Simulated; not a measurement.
## From LDA to G0W0: PtSeS (1T monolayer)

Aim: the quasiparticle gap of PtSeS (1T monolayer), starting from LDA.

Main program and level: unnamed code; LDA, then G0W0 on it, plane waves, PAW.

### 1. Starting point

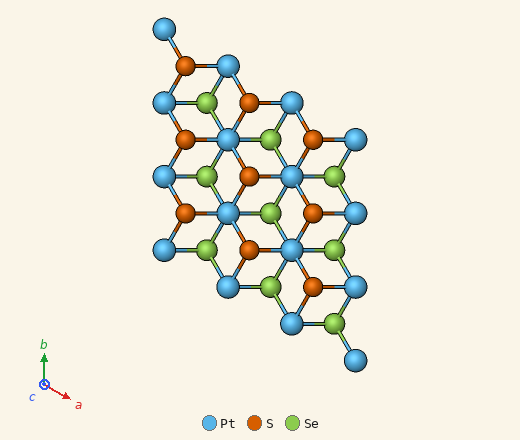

The cell as given, from above (platinum blue, sulfur orange, selenium green). 3×3×1 cells are drawn. Some periodic images of atoms are drawn too.

The cell holds 3 atoms: 1 Pt, 1 S and 1 Se. Its edges and angles: a = 3.593 Å, b = 3.593 Å, c = 28.200 Å, α = 90.0°, β = 90.0°, γ = 120.0°. Vacuum lies along c.

The structure was relaxed with LDA. The runs that relaxed it are not among those shown. Spin-orbit coupling is left out unless a step names it. The Coulomb interaction is cut off across the vacuum.

The logs state that the PAW files were generated under PBE.

### 2. The LDA band structure

Levels along a band path and on the mesh show where this functional puts the band edges.

This step: DFT, LDA, plane waves, PAW; PAW set soft_1.

Contents of input.yaml:

```yaml
crystal:
  lattice:
    - [3.5927882683, 0.0, 0.0]
    - [-1.7963941341, 3.1114459108, 0.0]
    - [0.0, 0.0, 28.2]
  atoms:
    - { symbol: Pt, position: [0.0, 0.0, 0.5023654273] }
    - { symbol: S, position: [0.3333333333, 0.6666666667, 0.5443988322] }
    - { symbol: Se, position: [0.6666666667, 0.3333333333, 0.4556011678] }
  periodic: [true, true, false]
kpoints:
  mp_grid: { grid: [6, 6, 1] }
  band_path:
    path:
      - [0, 0, 0]
      - [0.5, 0, 0]
      - [0.3333333333333, 0.3333333333333, 0]
      - [0, 0, 0]
    npoints: 10
hamiltonian:
  xc: lda
  pseudopotentials: { kind: paw, paw: { folder: soft_1 }, xc_functional: pbe }
scf:
  occupations: { method: fermi_dirac, width: 0.02 }
  n_extra_bands: 5
output:
  eigenvalues: true
  write_density: true
  write_potential: true
  elf: true
  volumetric_format: npy
```

Command:

```sh
dft run input.yaml --threads 4 --pin off --max-ram 17510MiB --backend cpu --events-out ev --progress --plain --runs-dir out
```

Numbers of over 12 decimals in the logs are rounded to 6 here.

What it wrote:

```text
scf.n_extra_bands = 5 over 20 filled bands (N_el = 40.0): the run solves 25 bands
Engine: dft, aarch64-unknown-linux-gnu
Pseudopotentials: kind: paw
Pseudopotential: Pt, paw, valence charge 18, recommended cutoff 420 eV (normal), soft_1/Pt.paw
Pseudopotential: S, paw, valence charge 6, recommended cutoff 420 eV (normal), soft_1/S.paw
Pseudopotential: Se, paw, valence charge 16, recommended cutoff 420 eV (normal), soft_1/Se.paw
Functional definition: SPW92
  exchange = slater_x
  correlation = pw_c
Crystal: 3 atoms, lattice volume = 315.241 Å³
Basis set: ecut = 420 eV, 6059 PW (Γ)
Bands: 25, of which v1, the nominal top of the filled ones, is band 20 counted from 1 (19 counted from 0)
Symmetry: 6 space group operations
Space group: P3m1 (ITA 156), of the structure as read, at distance tolerance 6.8e-5 Å
k-points: 7 of 36 (time reversal used)
Non-local potential: Pt, projectors of the file, l = 0: 3, l = 1: 2, l = 2: 2, l = 3: 1
Non-local potential: S, projectors of the file, l = 0: 2, l = 1: 2, l = 2: 1
Non-local potential: Se, projectors of the file, l = 0: 2, l = 1: 2, l = 2: 3, l = 3: 1
PAW form: soft (Blöchl's): semilocal exchange-correlation on the pseudo side does not see the compensation charge
PAW frozen core: Pt, regenerated for the run's functional, and the local potential with it (the file was generated under x = pbe(κ = 0.804, μ = 0.219515), c = pbe(β = 0.066725))
PAW frozen core: S, regenerated for the run's functional, and the local potential with it (the file was generated under x = pbe(κ = 0.804, μ = 0.219515), c = pbe(β = 0.066725))
PAW frozen core: Se, regenerated for the run's functional, and the local potential with it (the file was generated under x = pbe(κ = 0.804, μ = 0.219515), c = pbe(β = 0.066725))
PAW one-centre angular grid: Pt, 590 points (default); XC on 64 Gauss nodes
PAW one-centre angular grid: S, 110 points (default); XC on 64 Gauss nodes
PAW one-centre angular grid: Se, 590 points (default); XC on 64 Gauss nodes
Initial density: superposition of atomic densities (neutral atoms: chi_scale 0, normalization atom)
Initial wavefunctions: pseudopotential atomic-orbital guess
Functional: x = slater, c = lda
SCF iter   1: F=—  HF=-18501.231116 eV  |F-HF|=—  |Δ(HF+E_count)|=         —  Δρ=3.92e-2  dr2=5.66e0  ethr=3.10e-3  ⟨swp⟩=15.4  Hψ=1430  notcnv=0
preconditioner: auto → none  [insulator: Δε(μ)=1.932 eV  Ē_g=9.794 eV  σ=0.020 eV  W_gap=1.00  n_scr=16 (ndim 8)  ℏωp=9.8 eV  f_vac=0.777  D(μ)=0.00/eV (n_scr^D=0)  ε∞_Penn≈2.0]
SCF iter   2: F=—  HF=-18502.324111 eV  |F-HF|=—  |Δ(HF+E_count)|=    1.09e0  Δρ=4.05e-2  dr2=1.41e1  ethr=3.10e-3  ⟨swp⟩=5.3  Hψ=591  notcnv=0  defer=7  recentre
SCF iter   3: F=—  HF=-18500.435073 eV  |F-HF|=—  |Δ(HF+E_count)|=    1.89e0  Δρ=1.52e-2  dr2=3.44e0  ethr=3.10e-3  ⟨swp⟩=5.4  Hψ=532  notcnv=0  defer=6
SCF iter   4: F=—  HF=-18500.113259 eV  |F-HF|=—  |Δ(HF+E_count)|=   3.22e-1  Δρ=1.08e-2  dr2=1.32e-1  ethr=3.10e-3  ⟨swp⟩=4.0  Hψ=360  notcnv=0  defer=7
SCF iter   5: F=—  HF=-18500.086564 eV  |F-HF|=—  |Δ(HF+E_count)|=   2.67e-2  Δρ=2.87e-3  dr2=1.44e-1  ethr=3.30e-4  ⟨swp⟩=4.7  Hψ=348  notcnv=0  defer=7
SCF iter   6: F=—  HF=-18500.072850 eV  |F-HF|=—  |Δ(HF+E_count)|=   1.37e-2  Δρ=8.07e-4  dr2=1.84e-3  ethr=3.30e-4  ⟨swp⟩=3.7  Hψ=232  notcnv=0  defer=7
SCF iter   7: F=—  HF=-18500.074290 eV  |F-HF|=—  |Δ(HF+E_count)|=   1.44e-3  Δρ=5.02e-4  dr2=8.04e-4  ethr=4.61e-6  ⟨swp⟩=3.4  Hψ=459  notcnv=0  defer=7
SCF iter   8: F=—  HF=-18500.074074 eV  |F-HF|=—  |Δ(HF+E_count)|=   2.16e-4  Δρ=3.01e-4  dr2=2.85e-4  ethr=2.01e-6  ⟨swp⟩=2.9  Hψ=252  notcnv=0  defer=7
SCF iter   9: F=—  HF=-18500.074011 eV  |F-HF|=—  |Δ(HF+E_count)|=   6.33e-5  Δρ=1.16e-4  dr2=8.88e-5  ethr=7.13e-7  ⟨swp⟩=3.0  Hψ=367  notcnv=0  defer=7
SCF iter  10: F=—  HF=-18500.074106 eV  |F-HF|=—  |Δ(HF+E_count)|=   9.48e-5  Δρ=4.26e-5  dr2=1.40e-5  ethr=2.22e-7  ⟨swp⟩=3.3  Hψ=316  notcnv=0  defer=7
SCF iter  11: F=—  HF=-18500.074102 eV  |F-HF|=—  |Δ(HF+E_count)|=   3.42e-6  Δρ=6.21e-6  dr2=2.07e-7  ethr=3.50e-8  ⟨swp⟩=3.4  Hψ=366  notcnv=0  defer=7
SCF iter  12: F=-18500.074102 eV  HF=-18500.074102 eV  |F-HF|=2.50e-8  |Δ(HF+E_count)|=   8.17e-8  Δρ=2.18e-6  dr2=2.92e-8  ethr=2.50e-10  ⟨swp⟩=18.4  Hψ=819  notcnv=0
SCF 1 converged in 12 iterations: F = -18500.074102 eV  dr2 = 2.92e-8
  greatest PAW one-centre occupation: 1.000 electrons in one spin orbital (limit 2), on the Se atom at site 2 (counted from 0), in its partial waves of l = 2
NSCF: frozen V_eff on 31 k-points
WARN: The output density's exchange-correlation potential varies sharply where the density is thin. Do not read a vacuum level from v_tot or v_xc, or from such a field of the output density. On a cell that repeats whose density bears no net charge and no dipole along the vacuum's axis use v_es (v_loc + v_h of the components); under efield.dipole_correction with no amplitude use v_es + v_field, which holds any externa [...]
SCF converged after 12 iterations
Free energy (F): -18500.074102 eV
Harris-Foulkes:  -18500.074102 eV  (|F-HF|=2.50e-8)
Internal energy: -18500.074102 eV  (E = F + TS)
E sigma→0 (E₀):  -18500.074102 eV
Fermi energy:    -5.320418 eV
--- Per-component energies (eV) ---
  E_band       = -1345.783194
  E_kinetic    = 814.205404
  E_local      = -81017.792451  (includes V_loc(G=0)·N_el)
  E_nonlocal   = -103.853679
  E_hartree    = 39967.736295
  E_xc         = -403.950419
  E_vxc        = -444.595357  (∫ρ·V_xc dr)
  E_paw        = -11829.750118  (= ΣΔE_a)
  E_vpaw       = -529.235062  (= ΣTr[D̂ρ^β])
  E_aug_tail   = 0.000731  (compensation charges beyond the density's cutoff)
  E_ewald      = 34070.495671
  E_core_change = 2.834466  (= ΣΔE_core)
  E_smearing   = -0.000000  (= −TS)
  E_closure    = -0.000000  (closes the sum)
  Σ components = -18500.074102   (vs F -18500.074102, Δ=0.00e0)
--- Band table (eV; the first three rows and the last of 7) ---
  k-point 0: bands = [... 16 lower, -7.4074, -6.8215, -6.3280, -6.3280, -2.9518, -2.9518, -1.3523 (-1.3525°), -0.6138, ... 1 higher]
  k-point 1: bands = [... 16 lower, -8.1327, -6.6395, -6.3379, -6.1889, -4.3547, -3.3265, -0.6303 (-0.6315°), 0.1249, ... 1 higher]
  k-point 2: bands = [... 16 lower, -8.5444, -7.5708, -7.1048, -6.7134, -4.2285, -3.3767, -0.9377, 0.6427, ... 1 higher]
  k-point 6: bands = [... 16 lower, -9.0207, -8.4810, -7.2371, -6.9501, -4.4939, -3.9769, 0.2955, 2.2315, ... 1 higher]
  ° read free of the cell's end (the report's vacuum.weakly_bound_levels)
```

Wall time 4.8 s (4 threads of Arm Neoverse V2, shared host); peak memory 0.56 GiB.

This step gave:

| Quantity | Value |
| --- | --- |
| filled bands | 20 |
| gap | 1.503 eV |
| valence top at | k = (0.133, 0.133, 0.000) |
| conduction bottom at | k = (0.250, 0.000, 0.000) |
| least direct gap | 1.631 eV |
| cell height | 28.20 Å |
| thickness between outer atoms | 2.504 Å |
| ionisation potential (top face) | 6.514 eV |
| electron affinity (top face) | 5.011 eV |

Over mesh and path the gap is 1.503 eV, from k = (0.133, 0.133, 0.000) to k = (0.250, 0.000, 0.000). The least direct gap found is 1.631 eV, at k = (0.200, 0.000, 0.000). On the 6×6×1 mesh alone the same run gives 1.684 eV, so that mesh misses an edge of LDA: 1.684 − 1.503 = +0.181 eV. The program's warnings for this run: xc potential rough in thin density.

The electronic bands at the labelled points (eV, zero at the top of the highest nominally filled band):

| point | band 17 | band 18 | band 19 | band 20 | band 21 | band 22 | band 23 | band 24 |
| --- | --- | --- | --- | --- | --- | --- | --- | --- |
| Γ | -1.25 | -0.66 | -0.17 | -0.17 | 3.21 | 3.21 | 4.81 | 5.55 |
| M | -2.43 | -2.04 | -2.01 | -1.44 | 2.65 | 2.93 | 4.98 | 6.26 |
| K | -2.86 | -2.32 | -1.08 | -0.79 | 1.67 | 2.18 | 6.46 | 8.39 |
| Γ | -1.25 | -0.66 | -0.17 | -0.17 | 3.21 | 3.21 | 4.81 | 5.55 |

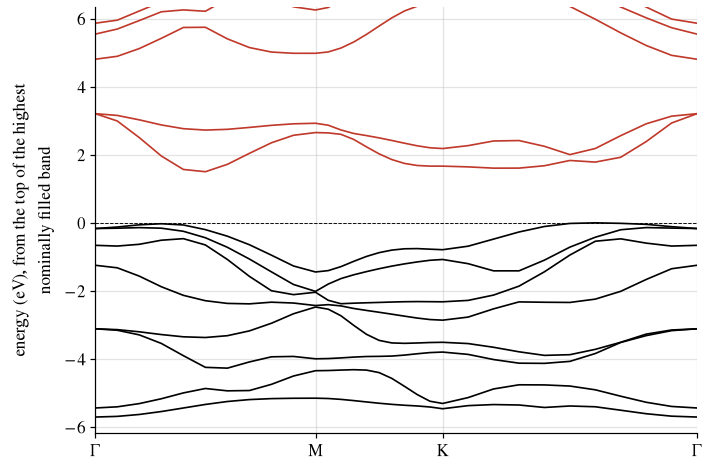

Electronic bands along the path; lines of filled and empty bands in two colours.

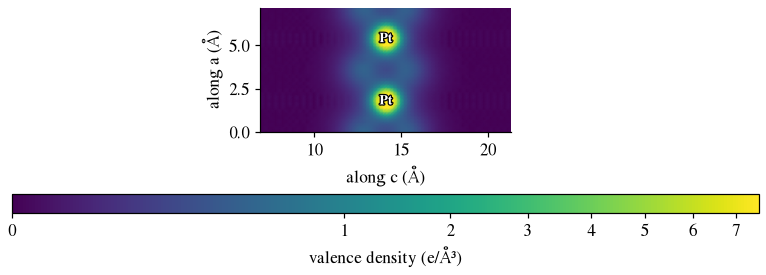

Valence density in the ca plane at fractional y = 0.000, with atoms of Pt within 0.2 Å of it. It is the smooth field of the valence electrons, not physical close to the nuclei. The map starts off the cell's origin, so that atoms lie inside it. The colour scale is stretched toward low values. The far vacuum is left out of the map.

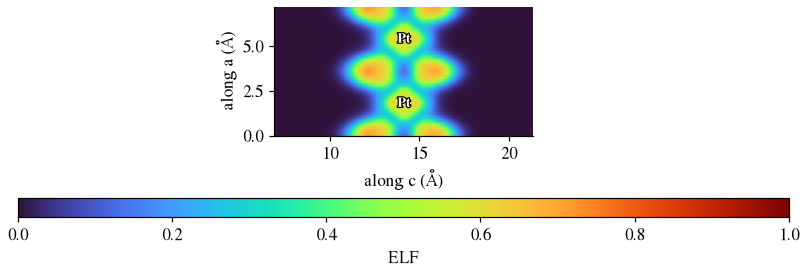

ELF in the ca plane at fractional y = 0.000, with atoms of Pt within 0.2 Å of it. It is the smooth field of the valence electrons, not physical close to the nuclei. The map starts off the cell's origin, so that atoms lie inside it. The far vacuum is left out of the map.

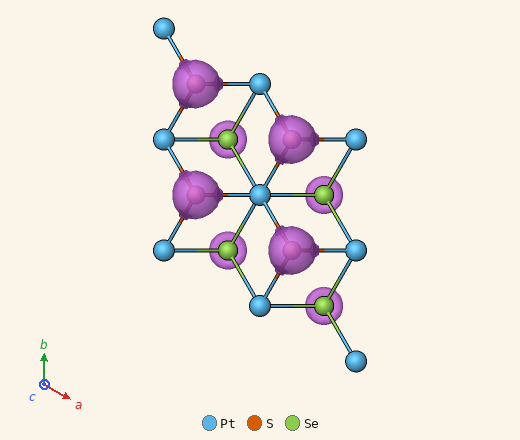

Surface of ELF = 0.85. 2×2×1 cells are drawn.

### 3. One-shot GW

G0W0 replaces the xc potential by a self-energy built once from the orbitals of the start. Levels are corrected in the window of bands that the input names, at points of the mesh.

This step: G0W0 on LDA, plane waves, PAW; PAW set soft_1.

input.yaml, the sections that differ from step 2:

```yaml
kpoints:
  mp_grid: { grid: [6, 6, 1] }
scf:
  occupations: { method: fixed }
  convergence: { dr2_threshold: 1.0e-10 }
gw:
  n_empty_bands: 375
  ecut_chi: 65.0
  qp_bands: [v2, c2]
  qp_kpoints: band_edges
  screening: { model: contour_deformation }
# crystal, hamiltonian: as in step 2
# output: removed
```

What it wrote:

```text
[...]
Crystal: 3 atoms, lattice volume = 315.241 Å³
Basis set: ecut = 420 eV, 6059 PW (Γ)
Bands: 24, of which v1, the nominal top of the filled ones, is band 20 counted from 1 (19 counted from 0)
Symmetry: 6 space group operations
[...]
k-points: 7 of 36 (time reversal used)
[...]
SCF iter   1: F=—  HF=-18501.231191 eV  |F-HF|=—  |Δ(HF+E_count)|=         —  Δρ=3.90e-2  dr2=5.57e0  ethr=3.10e-3  ⟨swp⟩=6.9  Hψ=891  notcnv=0  defer=13
[...]
SCF iter  16: F=-18500.074102 eV  HF=-18500.074102 eV  |F-HF|=1.82e-11  |Δ(HF+E_count)|=  6.55e-11  Δρ=6.06e-8  dr2=1.36e-11  ethr=1.00e-12  ⟨swp⟩=16.1  Hψ=984  notcnv=0
SCF 1 converged in 16 iterations: F = -18500.074102 eV  dr2 = 1.36e-11
[...]
NSCF: frozen V_eff on 7 k-points
G₀W₀ screening: q 1/7
[... further progress lines ...]
SCF converged after 16 iterations
Free energy (F): -18500.074102 eV
[...]
Internal energy: -18500.074102 eV  (E = F + TS)
E sigma→0 (E₀):  -18500.074102 eV
Fermi energy:    -6.178058 eV
[...]
--- Band table (eV; the first three rows and the last of 7) ---
  k-point 0: bands = [... 16 lower, -7.4075, -6.8215, -6.3281, -6.3281, -2.9519, -2.9519, -1.3523, -0.6138]
  k-point 1: bands = [... 16 lower, -8.1328, -6.6395, -6.3379, -6.1890, -4.3548, -3.3265, -0.6303, 0.1249]
  k-point 2: bands = [... 16 lower, -8.5445, -7.5708, -7.1049, -6.7135, -4.2285, -3.3768, -0.9377, 0.6427]
  k-point 6: bands = [... 16 lower, -9.0208, -8.4811, -7.2372, -6.9502, -4.4939, -3.9770, 0.2954, 2.2315]
--- G₀W₀: contour deformation, 7 samples at zero and on the imaginary axis and 1 off it, 36 q-points, 375 empty bands' worth ---
  eigenvalues of the whole cell's RPA ε∞ on this k-mesh (on a slab, of 1 + 4πα/V) = 1.1582, 4.0023, 4.0023; static W/v taken at q = 0 is 0.469661
  gw.qp_kpoints: band_edges: 6 of 7 stored k-points solved, in 1 pass; an edge of the gap read off the rows below is read off those points alone
    valence top: of the k-points left out ik 3 came nearest to being solved in a further pass, in band 20 (counted from 1, as in the quasiparticle table): it holds the edge there only if its correction is more favourable than any solved in that band by at least 1.365 eV; those differ by 0.081 eV
    conduction bottom: of the k-points left out ik 3 came nearest to being solved in a further pass, in band 21 (counted from 1, as in the quasiparticle table): it holds the edge there only if its correction is more favourable than any solved in that band by at least 0.978 eV; those differ by 0.027 eV
    ik  band        ε_KS         Σx   Σc(E_QP)       V_xc       Z   E_QP_lin       E_QP  E_QP is
     0    19     -6.3281   -18.2004     1.4273   -16.7032  0.7149    -6.3981    -6.3979  root
     0    20     -6.3281   -18.2004     1.4273   -16.7032  0.7149    -6.3981    -6.3979  root
     0    21     -2.9519   -16.9745    -3.2471   -21.0688  0.6780    -2.0635    -2.1048  root
     0    22     -2.9519   -16.9745    -3.2471   -21.0688  0.6780    -2.0635    -2.1048  root
     1    19     -6.3379   -20.1000     1.8277   -18.1977  0.7161    -6.4127    -6.4125  root
     1    20     -6.1890   -21.0854     2.2615   -18.6974  0.7062    -6.3162    -6.3156  root
     1    21     -4.3548   -16.1112    -2.6857   -19.6282  0.7260    -3.4940    -3.5234  root
     1    22     -3.3265   -16.3338    -3.2337   -20.4258  0.6960    -2.4216    -2.4682  root
     2    19     -7.1049   -22.1576     2.5453   -19.5083  0.7057    -7.2093    -7.2089  root
     2    20     -6.7135   -21.1287     2.4834   -18.4944  0.6976    -6.8654    -6.8644  root
     2    21     -4.2285   -16.4062    -2.7997   -20.0376  0.7192    -3.3654    -3.3968  root
     2    22     -3.3768   -16.3046    -3.3135   -20.4752  0.6944    -2.4700    -2.5197  root
     4    19     -6.8746   -24.0036     2.9915   -20.8892  0.7020    -6.9981    -6.9975  root
     4    20     -6.1781   -20.2975     2.0838   -18.0819  0.7090    -6.3105    -6.3099  root
     4    21     -4.3277   -15.2617    -2.8885   -18.9762  0.7224    -3.4717    -3.5017  root
     4    22     -4.1554   -16.1380    -3.0038   -20.0021  0.7184    -3.2599    -3.2951  root
     5    19     -7.6402   -22.2477     3.0451   -19.0471  0.6756    -7.7976    -7.7956  root
     5    20     -6.7398   -22.8890     2.7529   -20.0078  0.7017    -6.8687    -6.8680  root
     5    21     -4.2648   -15.7379    -2.8977   -19.4554  0.7185    -3.4144    -3.4450  root
     5    22     -3.6545   -16.7405    -3.3541   -20.9722  0.7019    -2.7261    -2.7769  root
     6    19     -7.2372   -25.3429     3.3671   -21.8482  0.6985    -7.3656    -7.3649  root
     6    20     -6.9502   -25.3900     3.4252   -21.8340  0.6927    -7.0818    -7.0810  root
     6    21     -4.4939   -15.8100    -2.9688   -19.6067  0.7182    -3.6359    -3.6661  root
     6    22     -3.9770   -15.9483    -3.1928   -20.0107  0.7132    -3.0689    -3.1075  root
```

Wall time 2.9 min (4 threads); peak memory 3.5 GiB.

Numbers from this step:

```
bands summed                                    : 395
plane waves in the screening matrix             : 391
q-points in the mesh                            : 36
G0W0 gap over the corrected points              : 2.644 eV
k of the valence top                            : 0.1667, 0.1667, 0
k of the conduction bottom                      : 0.3333, 0.3333, 0
starting gap on the mesh                        : 1.684 eV
Z at the valence top                            : 0.7090
Z at the conduction bottom                      : 0.7182
least direct G0W0 gap over the corrected points : 2.792 eV
```

Over 6 of 7 irreducible mesh points the G0W0 gap is 2.644 eV, from k = (0.167, 0.167, 0.000) to k = (0.333, 0.333, 0.000). The LDA gap of this run on the mesh is 1.684 eV. The two states that bound the G0W0 gap lie that far apart at the start, so the correction of the gap is 2.644 − 1.684 = +0.960 eV.

Labels follow the order of the start: v1 is the top filled band, c1 the lowest empty one; levels that stay degenerate share a row, the window can cut a multiplet, doubted levels are not marked in this list, bands outside the window were not corrected, and the list may be a part of the corrected levels. Levels before and after the correction, in eV, zero at the valence-band top of each column:

|  | conduction bottom | valence top |
| --- | --- | --- |
| Kohn-Sham | 1.68 | 0.00 |
| G0W0 | 2.64 | 0.00 |

|  | level | occupation | energy (eV) |
| --- | --- | --- | --- |
| Kohn-Sham | (0.167 0.167 0) v2 | 2 | -0.697 |
| Kohn-Sham | (0.167 0.167 0) v1 | 2 | 0.000 |
| Kohn-Sham | (0.167 0.167 0) c1 | 0 | 1.850 |
| Kohn-Sham | (0.167 0.167 0) c2 | 0 | 2.023 |
| Kohn-Sham | (0.333 0.333 0) v2 | 2 | -1.059 |
| Kohn-Sham | (0.333 0.333 0) v1 | 2 | -0.772 |
| Kohn-Sham | (0.333 0.333 0) c1 | 0 | 1.684 |
| Kohn-Sham | (0.333 0.333 0) c2 | 0 | 2.201 |
| G0W0 | (0.167 0.167 0) v2 | 2 | -0.688 |
| G0W0 | (0.167 0.167 0) v1 | 2 | 0.000 |
| G0W0 | (0.167 0.167 0) c1 | 0 | 2.808 |
| G0W0 | (0.167 0.167 0) c2 | 0 | 3.015 |
| G0W0 | (0.333 0.333 0) v2 | 2 | -1.055 |
| G0W0 | (0.333 0.333 0) v1 | 2 | -0.771 |
| G0W0 | (0.333 0.333 0) c1 | 0 | 2.644 |
| G0W0 | (0.333 0.333 0) c2 | 0 | 3.202 |

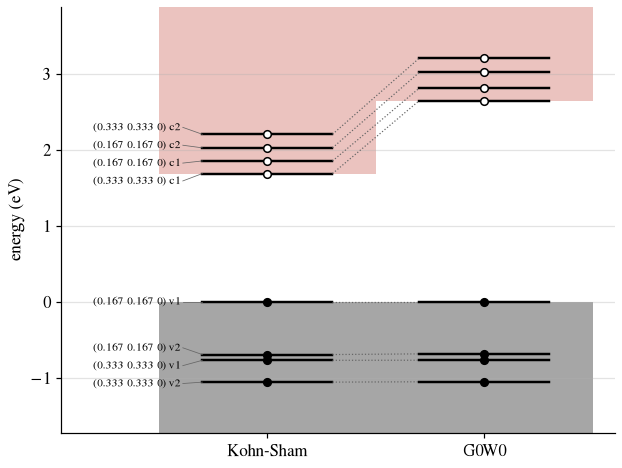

Levels before and after the correction. Shaded: valence and conduction bands. Filled marks are occupied levels, open marks empty ones.

The parts of the quasiparticle energy for the two states that bound the G0W0 gap, in eV on the run's own scale (QP = start + Σx + Σc − Vxc, with Σc at the quasiparticle energy):

| edge | k | band | start | Σx | Σc | Vxc | Z | QP |
| --- | --- | --- | --- | --- | --- | --- | --- | --- |
| valence top | (0.167, 0.167, 0.000) | 20 | −6.178 | −20.297 | 2.084 | −18.082 | 0.709 | −6.310 |
| conduction bottom | (0.333, 0.333, 0.000) | 21 | −4.494 | −15.810 | −2.969 | −19.607 | 0.718 | −3.666 |

[end of part 1 of 2]

[Paths, hosts, dates, memory and timing lines, banners, echoed tables and standing remarks are left out of the program output.]

[Logs are printed without paths, hosts, clocks, repeated set-up lines and the standing remarks that a program may print on its own settings, such as how far it seeks lower states.]

[Runs of the session that timed out or met a known fault of the program may be left out.]

[Cells called generated may have been cut or substituted from an entry of the Crystallography Open Database or the Materials Project.]

[Hosts, paths, dates, database ids (printed as entryN), source tags and the programs' standing remarks are cut or masked in the printed files.]
